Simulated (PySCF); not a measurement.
**Run report: C₅H₁₀GaOSi (charge −1), NMR shielding calculation**

C₅H₁₀GaOSi, charge −1, SMILES C=[CH][GaH2-][O][SiH2]C#CC, computed with GIAO B3LYP/6-31G* NMR shielding, non-relativistic, gas phase (PySCF 2.14.0).

The geometry comes from this level: GFN2-xTB. Figures and captions count atoms from 1; the log counts them from 0 in places.

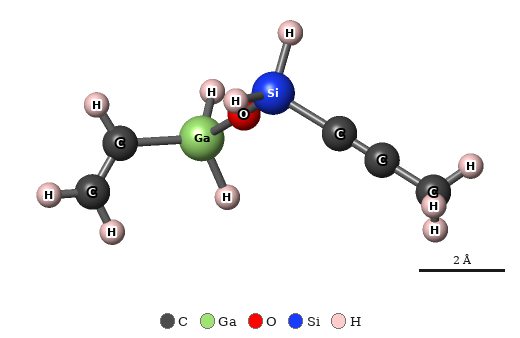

**Figure 1.** The structure (ball-and-stick view, seen at a tilt). Sticks mark near contacts.

The input:
```
{"job": {"xc": "B3LYP", "basis": "6-31G*", "kind": "nmr", "pop": false}, "charge": -1, "multiplicity": 1}
C     -3.855297    -1.617849    -0.084578
C     -3.494767    -0.338904    -0.088438
Ga    -2.043273     0.414941    -1.282753
O     -0.631011     0.858644    -0.181537
Si     0.470215     1.165039     0.910330
C      2.164721     0.581644     0.386663
C      3.249012     0.196003     0.034688
C      4.560560    -0.269957    -0.386354
H     -4.609096    -2.040722     0.580423
H     -3.404439    -2.324229    -0.771881
H     -4.007051     0.298083     0.644440
H     -2.418938     1.779141    -1.975329
H     -1.474385    -0.624605    -2.311428
H      0.188589     0.480912     2.192811
H      0.596924     2.621738     1.143243
H      4.462939    -0.929756    -1.249844
H      5.044237    -0.820622     0.423037
H      5.192299     0.576817    -0.661686
```

The first line tells a small driver script what to run in PySCF; the rest is the geometry in Å.

Machine: 1 CPU thread, shared host.

Launch command:
```bash
OMP_NUM_THREADS=1 python <driver script> task.json out
```

The program's output:
```
coarse grid: 69632 points
cycle   1  E = -2485.6374728114  dE =  2.332e-01  |g| = 1.149e+00  |ddm| = 4.244e+00
cycle   2  E = -2484.7280700639  dE =  9.094e-01  |g| = 2.333e+00  |ddm| = 3.499e+00
cycle   3  E = -2485.8751823960  dE = -1.147e+00  |g| = 3.955e-01  |ddm| = 2.801e+00
cycle   4  E = -2485.9078899183  dE = -3.271e-02  |g| = 1.091e-01  |ddm| = 4.663e-01
cycle   5  E = -2485.9097054424  dE = -1.816e-03  |g| = 3.368e-02  |ddm| = 9.805e-02
cycle   6  E = -2485.9098945281  dE = -1.891e-04  |g| = 1.246e-02  |ddm| = 3.464e-02
cycle   7  E = -2485.9099274654  dE = -3.294e-05  |g| = 5.756e-03  |ddm| = 1.427e-02
cycle   8  E = -2485.9099355227  dE = -8.057e-06  |g| = 1.010e-03  |ddm| = 5.634e-03
final grid: 146184 points
cycle   9  E = -2485.9099216218  dE =  7.407e-07  |g| = 1.990e-03  |ddm| = 2.729e-03
cycle  10  E = -2485.9099176527  dE =  3.969e-06  |g| = 4.361e-03  |ddm| = 5.240e-03
cycle  11  E = -2485.9099226356  dE = -4.983e-06  |g| = 4.072e-04  |ddm| = 3.672e-03
cycle  12  E = -2485.9099226777  dE = -4.214e-08  |g| = 6.310e-05  |ddm| = 3.623e-04
cycle  13  E = -2485.9099226788  dE = -1.075e-09  |g| = 8.564e-06  |ddm| = 6.890e-05
cycle  14  E = -2485.9099226788  dE = -2.137e-11  |g| = 1.887e-06  |ddm| = 1.033e-05
```

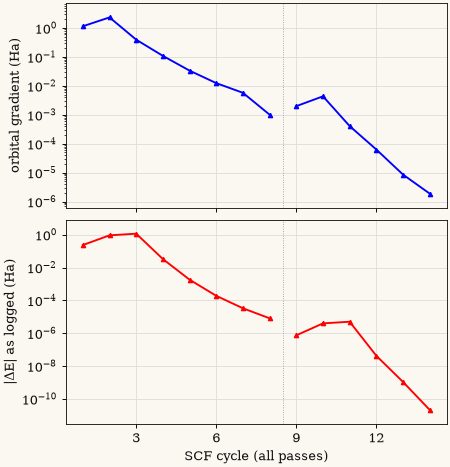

**Figure 2.** Convergence of the self-consistent field: orbital gradient and size of the energy change against the SCF cycle. The dotted line marks the change from a coarse to the final integration grid. The first 8 cycles use a coarse grid, the final grid takes over at cycle 9, and the field converges after 14 cycles in all.

```
converged SCF energy = -2485.9099226788

GIAO shielding tensors (ppm)
atom      isotropic    diamagn.    paramagn.     s11        s22        s33       span
  0 C       76.394     255.485    -179.090    -27.436     99.021    157.599    185.035
  1 C       37.957     247.010    -209.053    -89.677     26.493    177.055    266.733
  2 Ga    1665.763    2644.034    -978.271   1624.643   1660.303   1712.342     87.699
  3 O      301.897     392.226     -90.329    219.369    313.184    373.138    153.769
  4 Si     477.853     885.414    -407.561    429.911    439.791    563.857    133.946
  5 C      106.885     267.558    -160.673     22.214     30.623    267.818    245.604
  6 C      109.056     251.700    -142.644     27.230     32.851    267.086    239.856
  7 C      185.446     257.626     -72.181    178.872    179.680    197.786     18.914
  8 H       27.180      28.664      -1.484     24.544     25.949     31.046      6.502
  9 H       27.058      34.812      -7.754     24.520     25.189     31.466      6.946
 10 H       25.643      28.523      -2.880     21.386     26.655     28.887      7.501
 11 H       27.716      30.713      -2.997     21.007     23.569     38.573     17.567
 12 H       27.885      33.345      -5.460     21.317     24.405     37.932     16.615
 13 H       27.294      33.027      -5.733     23.273     26.329     32.281      9.008
 14 H       27.283      31.058      -3.775     23.238     25.965     32.646      9.409
 15 H       30.753      33.353      -2.600     26.303     29.809     36.146      9.843
 16 H       30.956      29.917       1.039     26.499     29.603     36.766     10.267
 17 H       30.930      28.556       2.374     26.422     29.586     36.783     10.361
```

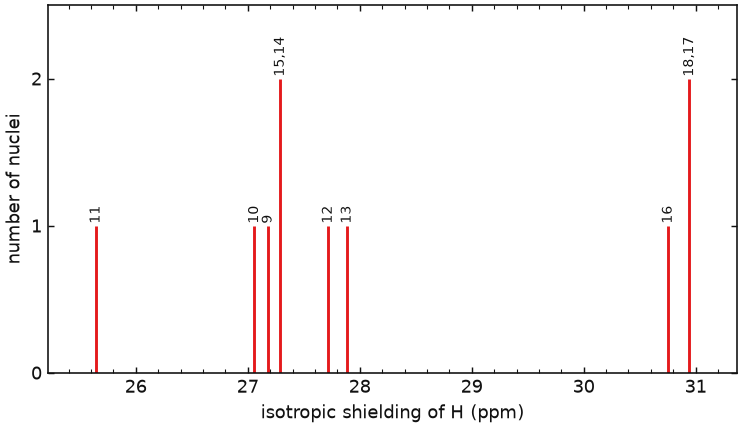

**Figure 3.** Isotropic shieldings of the hydrogen nuclei in this fixed geometry, labelled by atom number; shielding grows to the right, so chemical shift grows to the left. The least shielded is H11 (25.6 ppm), the most shielded H17 (31.0 ppm).

Results in brief:

| quantity | value |
| --- | --- |
| outcome | converged |
| total energy | −2485.909923 hartree |
| HOMO | −2.09 eV |
| LUMO | 3.85 eV |
| isotropic shielding, C | 38.0 to 185.4 ppm |
| isotropic shielding, Ga | 1665.8 ppm |
| isotropic shielding, O | 301.9 ppm |
| isotropic shielding, Si | 477.9 ppm |
| isotropic shielding, H | 25.6 to 31.0 ppm |
| wall time | 21 s |
| peak memory | 0.95 GiB |

Spin–orbit coupling is left out, which matters for the heavy atoms.

Hardware used: one thread of AMD EPYC 7B13. The machine was shared with other jobs.
